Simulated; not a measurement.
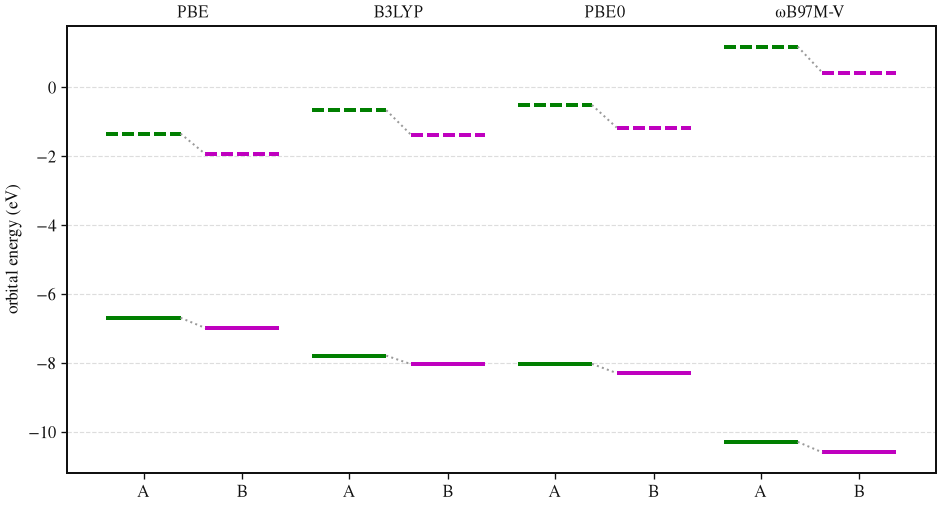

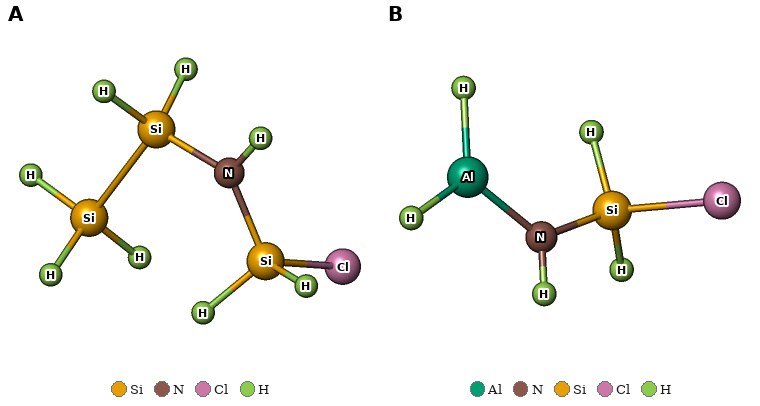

One change: A, Si₃NH₈Cl (SMILES [SiH3][SiH2]N[SiH2]Cl), becomes B, AlSiNH₅Cl (SMILES [AlH2][NH][SiH2]Cl). Si₂H₅ on N is replaced by AlH₂. HOMO (solid) and LUMO (dashed) computed in def2-TZVPP at PBE0-D4/def2-TZVP geometries, both minima by their frequencies, gas phase. Empty levels above zero depend strongly on the basis.

> What does the change do to HOMO and LUMO?

PBE: the HOMO falls by 0.29 eV, the LUMO falls by 0.59 eV, and the separation goes from 5.35 to 5.05 eV. B3LYP: the HOMO falls by 0.25 eV, the LUMO falls by 0.71 eV, and the separation goes from 7.12 to 6.66 eV. PBE0: the HOMO falls by 0.27 eV, the LUMO falls by 0.66 eV, and the separation goes from 7.51 to 7.13 eV. ωB97M-V: the HOMO falls by 0.30 eV, the LUMO falls by 0.76 eV, and the separation goes from 11.47 to 11.02 eV.

> Do the functionals agree on the effect?

They agree on the direction for both levels; the HOMO shift lies between −0.30 and −0.25 eV and the LUMO shift between −0.76 and −0.59 eV, while the separations themselves differ by up to 6.1 eV between functionals.

Known limits of this run: one conformer of each flexible molecule.
